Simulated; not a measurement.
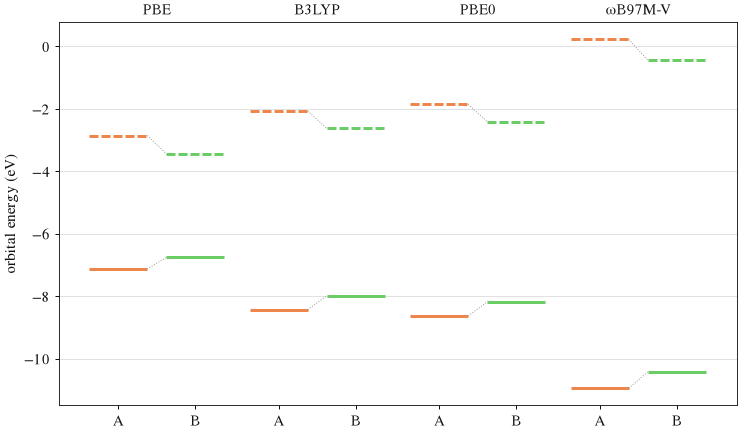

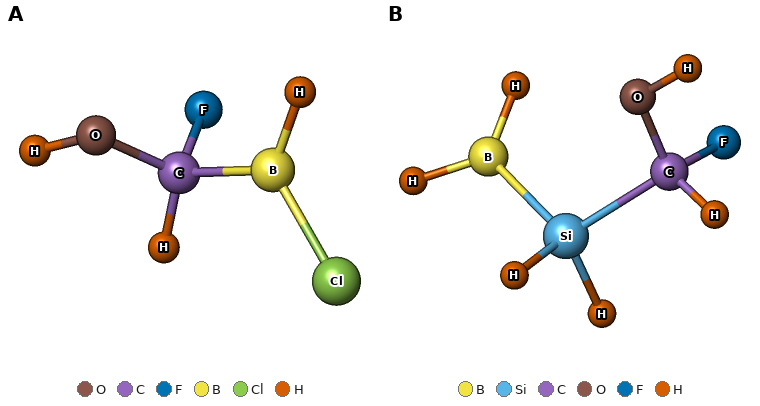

One change: A, CH₃BClFO (SMILES O[C@@H](F)BCl), becomes B, CH₆BFOSi (SMILES B[SiH2][C@H](O)F). BHCl (bound through B) on C is replaced by BSiH₄ (bound through Si). HOMO (solid) and LUMO (dashed) computed in def2-TZVPP at PBE0-D4/def2-TZVP geometries, both minima by their frequencies, gas phase. Empty levels above zero depend strongly on the basis.

Q: What does the change do to HOMO and LUMO?

A: PBE: the HOMO rises by 0.37 eV, the LUMO falls by 0.59 eV, and the separation goes from 4.28 to 3.32 eV. B3LYP: the HOMO rises by 0.44 eV, the LUMO falls by 0.56 eV, and the separation goes from 6.36 to 5.36 eV. PBE0: the HOMO rises by 0.46 eV, the LUMO falls by 0.56 eV, and the separation goes from 6.78 to 5.76 eV. ωB97M-V: the HOMO rises by 0.52 eV, the LUMO falls by 0.67 eV, and the separation goes from 11.16 to 9.97 eV.

Q: Do the functionals agree on the effect?

A: They agree on the direction for both levels; the HOMO shift lies between 0.37 and 0.52 eV and the LUMO shift between −0.67 and −0.56 eV, while the separations themselves differ by up to 6.9 eV between functionals.

Caveats: one conformer of each flexible molecule.
